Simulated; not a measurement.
# CH4O (methanol) at FCI/STO-3G (density fitting with def2-universal-jkfit, accuracy low)

What is the vertical electron affinity of CH4O (methanol) at FCI/STO-3G (density fitting with def2-universal-jkfit, accuracy low)? 

Program for the calculation: unnamed code.

3 further runs of the same task are left out: 3 set aside as unsound or not needed.

## 1. Starting point

The species is CH4O (6 atoms), meant as a singlet with charge 0. As SMILES, `CO`. Geometry: relaxed at PBE0-D4/def2-TZVP.

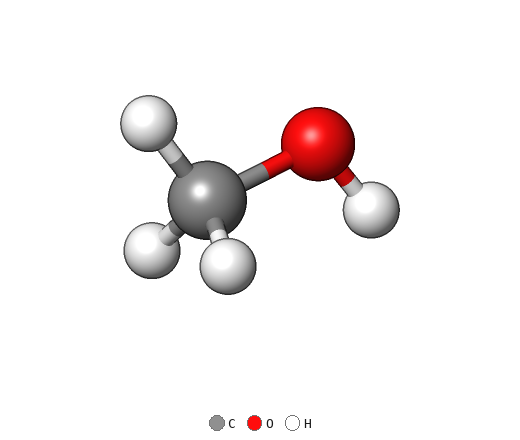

The structure, seen from a chosen angle (carbon grey, oxygen red, hydrogen white).

## 2. A single-point energy at FCI/STO-3G (density fitting with def2-universal-jkfit, accuracy low)

Input file molecule.yaml:

```yaml
crystal:
  periodic: [false, false, false]
  atoms:
    - {symbol: C, position_ang: [-0.088400, -0.207400, -0.275700]}
    - {symbol: O, position_ang: [-0.165000, 0.316500, 1.030100]}
    - {symbol: H, position_ang: [-0.864700, -0.968400, -0.360900]}
    - {symbol: H, position_ang: [0.878800, -0.683600, -0.479200]}
    - {symbol: H, position_ang: [-0.272700, 0.554400, -1.043400]}
    - {symbol: H, position_ang: [0.512100, 0.988500, 1.129100]}
basis:
  gaussian:
    orbitals: STO-3G
    fitting:
      mean_field: def2-universal-jkfit
output:
  orbitals: {seedname: orbitals}
accuracy: low
correlation:
  method: fci
magnetization:
  spin_polarized: true
  initial_magnetization: 0
hamiltonian:
  pseudopotentials:
    relativity: none
```

On the command line:

```
$ dft run molecule.yaml --threads 1 --pin off --max-ram 2610MiB --events-out events.jsonl --progress --plain --runs-dir runs
```

The log of the run:

```text
Warning: RAYON_NUM_THREADS=1 ignored (pool sized by the plan → 1); use --threads N
Functional definition: HF
  name "HF"
  exchange = exact_x
  correlation = 0
224 factors; integrals over basis functions are off by at most 5.1e-3 eV
mean field evaluation 1: about -3088.5244 eV, gradient 1.4e1 eV
mean field evaluation 2: about -3089.7070 eV, gradient 3.3e0 eV
mean field evaluation 4: about -3089.7713 eV, gradient 6.3e-2 eV
mean field -3089.77133058 eV, -113.5470020767 hartree, gradient 1.1e-6 eV, S^2 0.000000; 0 other end points of the search recorded, 0 dependent functions left out
mean field evaluation 8: about -3089.7713 eV, gradient 1.6e-6 eV
2 core orbitals not correlated: weight in the atoms' cores, before any rotation towards them, 1.000 or more for the frozen orbitals, at most 0.000 for the correlated occupied ones
reference -3089.77133058 eV, -113.5470020767 hartree; 7, 7 occupied and 5, 5 virtual orbitals, 224 factors
state -3092.98832201 eV, -113.6652243312 hartree
Total energy: -3092.98832201 eV, -113.6652243312 hartree
```

Wall time 1 s (1 thread of AMD EPYC 9B45 (Zen 5), shared host).

## 3. The doublet anion at the same level

molecule.yaml: that of step 2 with these lines changed.

```diff
@@ -14,10 +14,6 @@
       mean_field: def2-universal-jkfit
-output:
-  orbitals: {seedname: orbitals}
-accuracy: low
-correlation:
-  method: fci
+total_charge: -1
 magnetization:
   spin_polarized: true
-  initial_magnetization: 0
+  initial_magnetization: 1
 hamiltonian:
@@ -25 +21,6 @@
     relativity: none
+correlation:
+  method: fci
+accuracy: low
+output:
+  orbitals: {seedname: orbitals}
```

On the command line:

```
$ dft run molecule.yaml --threads 1 --pin off --max-ram 2610MiB --events-out events.jsonl --progress --plain --runs-dir runs
```

The log of the run:

```text
Warning: RAYON_NUM_THREADS=1 ignored (pool sized by the plan → 1); use --threads N
[... 4 set-up lines as earlier in the session ...]
224 factors; integrals over basis functions are off by at most 5.1e-3 eV
mean field evaluation 1: about -3072.5512 eV, gradient 1.6e1 eV
mean field evaluation 2: about -3074.2695 eV, gradient 5.8e0 eV
mean field evaluation 4: about -3074.7233 eV, gradient 1.4e0 eV
mean field evaluation 8: about -3074.9293 eV, gradient 1.5e-2 eV
mean field -3074.92927486 eV, -113.0015665894 hartree, gradient 2.0e-6 eV, S^2 0.764068; 1 other end points of the search recorded, 0 dependent functions left out
2 core orbitals not correlated: weight in the atoms' cores, before any rotation towards them, 1.000 or more for the frozen orbitals, at most 0.000 for the correlated occupied ones
reference -3074.81984610 eV, -112.9975451564 hartree; 8, 7 occupied and 4, 5 virtual orbitals, 224 factors
state -3077.81474588 eV, -113.1076056934 hartree
Total energy: -3077.81474588 eV, -113.1076056934 hartree
```

Wall time 1.3 s (1 thread of AMD EPYC 9B45 (Zen 5), shared host).

## 4. Summary of results

Level: FCI/STO-3G (density fitting with def2-universal-jkfit, accuracy low), 2 core orbitals frozen.

| quantity | value |
| --- | --- |
| singlet CH4O: total energy | -113.66522 Eh |
| singlet CH4O: correlation energy (2 core orbitals frozen) | -118.2 mEh |
| doublet anion: total energy | -113.10761 Eh |
| doublet anion: correlation energy (2 core orbitals frozen) | -110.1 mEh |
| vertical electron affinity (to the doublet anion) | -15.174 eV |

The anion lies 15.17 eV (1464 kJ/mol) above the neutral: the electron isn't bound at this level, and such a value depends on the basis. Without diffuse functions anions come out too high. In a minimal basis such a difference can be off by several eV, whatever the method. The accuracy setting (singlet CH4O) is loose, so the last digits carry no meaning. The accuracy setting (doublet anion) is loose, so the last digits carry no meaning.
